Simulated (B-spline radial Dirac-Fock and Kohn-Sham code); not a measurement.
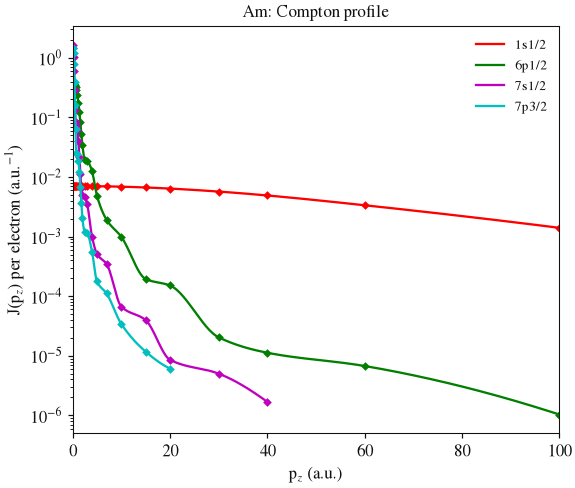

Compton profiles of the subshells 1s1/2, 6p1/2, 7s1/2 and 7p3/2, per electron. The figure is for atomic Am ([Rn] 5f6 7s2 7p1), which is not the ground configuration. Computed with a B-spline radial code: the impulse approximation on Dirac–Fock orbitals (average of configuration). Open shells are averaged over j.

Q: Which of them has the largest mean momentum?

A: 1s1/2, ⟨p⟩ = 119 a.u.
